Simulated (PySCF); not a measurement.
```yaml
atoms:
  - { symbol: C, position_ang: [3.2757, -0.7372, -0.1688] }
  - { symbol: C, position_ang: [2.1463, -0.4686, -0.4821] }
  - { symbol: Si, position_ang: [0.4038, -0.0557, -0.9530] }
  - { symbol: C, position_ang: [-0.8509, -1.2302, -0.1190] }
  - { symbol: C, position_ang: [-1.6419, -0.3348, 0.7886] }
  - { symbol: C, position_ang: [-1.3506, 0.9535, 0.8353] }
  - { symbol: C, position_ang: [-0.2377, 1.4833, -0.0204] }
  - { symbol: H, position_ang: [4.2643, -0.9721, 0.1054] }
  - { symbol: H, position_ang: [0.2917, 0.0257, -2.4151] }
  - { symbol: H, position_ang: [-0.3770, -2.0247, 0.4606] }
  - { symbol: H, position_ang: [-1.5180, -1.7242, -0.8278] }
  - { symbol: H, position_ang: [-2.4308, -0.7751, 1.3826] }
  - { symbol: H, position_ang: [-1.8838, 1.6468, 1.4709] }
  - { symbol: H, position_ang: [0.5202, 1.9584, 0.6054] }
  - { symbol: H, position_ang: [-0.6157, 2.2628, -0.6846] }
```

Geometry: GFN2-xTB.

Theory: PySCF 2.14.0, B3LYP/def2-SVPD, SCF density, gas phase.

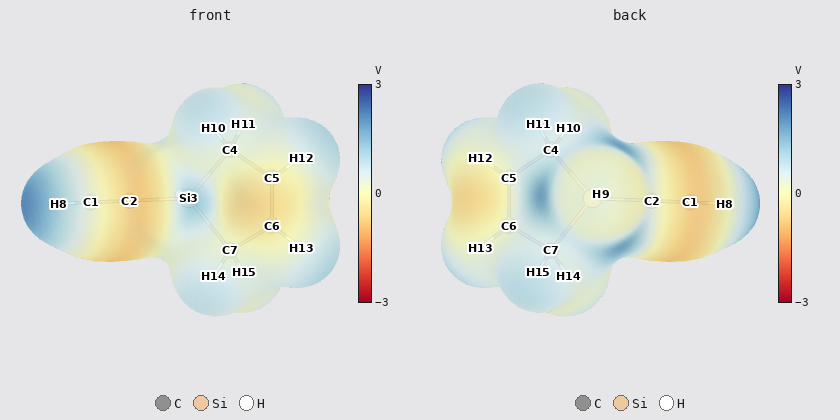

C6H8Si. The molecular electrostatic potential painted on the density surface at 0.004 e/bohr³, seen from the front and from behind; the colour scale runs from red (negative) to blue (positive).

**Describe the electrostatic potential map.**

The most negative region (about −0.8 V) lies over C1 and C2, the most positive (about +2.0 V) over H8.

**How polar is the molecule by this calculation?**

Its dipole moment is 0.20 D.

The TDDFT B3LYP/def2-SVPD run behind this (15 atoms in its input) needed 44 s (wall time) on one thread of Arm Neoverse V1, with a peak memory of 0.84 GiB. The host was shared with other jobs.
